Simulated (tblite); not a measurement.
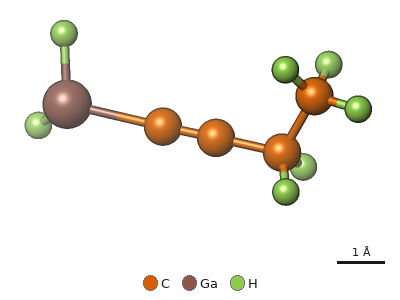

This is the input geometry for a relaxation of C4H7Ga. The picture is a ball-and-stick view, seen at a tilt.

These are results of tblite, GFN2-xTB geometry optimisation, gas phase, not measurements.

```xyz
12

C    -1.9361    0.7078   -0.2360
C    -0.8794   -0.0236   -1.0486
C     0.3591   -0.1777   -0.2321
C     1.3590   -0.2833    0.4087
Ga    3.1476   -0.4743    1.6105
H    -2.7233    1.1425   -0.8993
H    -1.5125    1.5185    0.3935
H    -2.4819    0.0061    0.4293
H    -0.6518    0.5247   -1.9846
H    -1.2386   -1.0468   -1.3379
H     3.8581   -1.6839    1.5791
H     2.7010   -0.2107    3.0560
```

Where does the relaxation end?

Ga5 moves most after the best rigid fit: 0.45 Å. Largest moves by element: Ga 0.45 Å, H 0.30 Å, C 0.21 Å. Among the contacts that change: C4–Ga5 2.163 → 1.943 Å, Ga5–H11 1.403 → 1.565 Å, C2–C3 1.491 → 1.450 Å, C1–H6 1.117 → 1.088 Å. Bond angles that change, for instance: C4–Ga5–H12 105.5° → 120.1°, H11–Ga5–H12 108.4° → 119.0°, H6–C1–H8 104.8° → 108.8°. Among other motions, groups turn about C1–C2 by about 20°. The energy falls by 22.2 kcal/mol in 65 geometry steps.

Final geometry:

```xyz
12

C    -1.9492    0.7039   -0.2497
C    -0.8322    0.0147   -1.0352
C     0.3228   -0.2293   -0.1926
C     1.2732   -0.4236    0.5372
Ga    2.7826   -0.7171    1.7256
H    -2.8077    0.8777   -0.8947
H    -1.6039    1.6591    0.1397
H    -2.2605    0.0851    0.5891
H    -0.5294    0.6402   -1.8805
H    -1.1872   -0.9418   -1.4304
H     3.9681   -1.6467    1.3024
H     2.8245   -0.0228    3.1277
```

After the run, drawn alike:

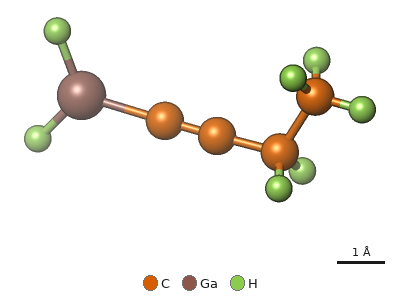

Timing: the GFN2-xTB geometry optimisation behind this (12 atoms in its input) took 0.26 s of wall time on one thread of Arm Neoverse V1, with a peak memory of 0.18 GiB. The host was shared, so the time is rough.
